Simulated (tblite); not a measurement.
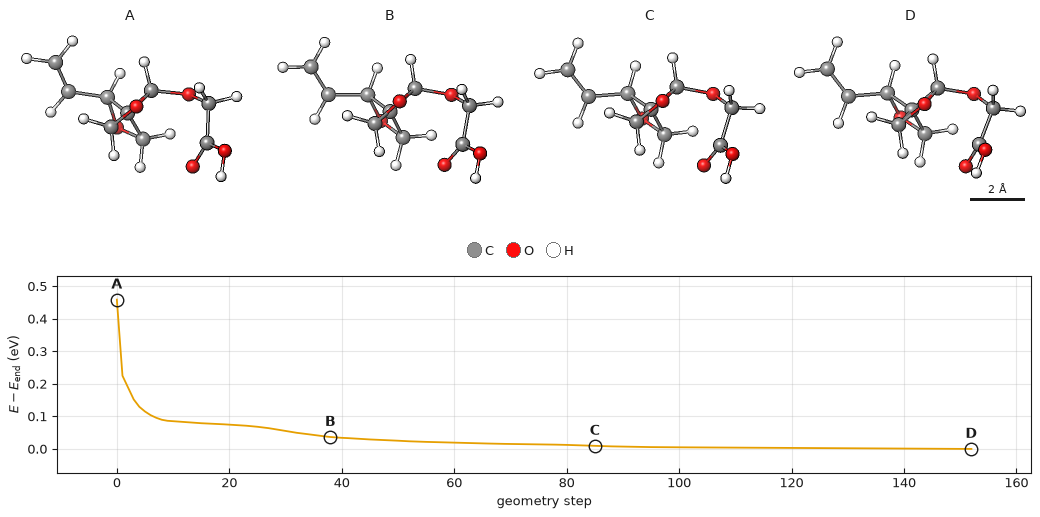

Frames of a relaxation of C9H12O5, marked on the history of the run. The picture is a ball-and-stick view, seen at a tilt.

Computed with tblite 0.8.0, GFN2-xTB geometry optimisation, gas phase. 

Question: What happens along the run?

Answer: The atom that moves furthest after the best rigid fit is an H atom (0.98 Å). Largest moves by element: H 0.98 Å, O 0.75 Å, C 0.41 Å. Among the contacts that change: C–C 1.477 → 1.539 Å, C–O 1.464 → 1.416 Å, C–C 1.489 → 1.527 Å, C–O 1.431 → 1.400 Å. Among the angles between lasting bonds that change: C–O–H 103.2° → 110.5°, C–C–C 118.1° → 122.6°, C–C–C 119.7° → 115.7°. Groups turn about C–C by about 30°, C–C by about 30°. After 152 geometry steps the energy has fallen by 0.459 eV. From step 0 to 38: H atoms move most (0.36 Å), energy −0.422 eV. From step 38 to 85: an H atom moves most (0.37 Å), energy −0.027 eV. From step 85 to 152: an H atom moves most (0.43 Å), energy −0.009 eV.

```tsv
step	E − E(0), eV
0	0.0000
1	-0.2339
2	-0.2702
3	-0.3067
4	-0.3294
5	-0.3438
6	-0.3550
7	-0.3631
8	-0.3692
9	-0.3723
10	-0.3736
17	-0.3813
25	-0.3907
32	-0.4093
40	-0.4247
47	-0.4310
55	-0.4372
62	-0.4405
70	-0.4436
77	-0.4454
85	-0.4495
92	-0.4525
100	-0.4539
107	-0.4545
115	-0.4553
122	-0.4560
130	-0.4568
137	-0.4576
145	-0.4585
152	-0.4589
```

Timing: the GFN2-xTB geometry optimisation behind this (26 atoms in its input) took 2.2 s on 2 threads of Intel Xeon at 2.6 GHz, with a peak memory of 0.19 GiB. The host was shared with other jobs.
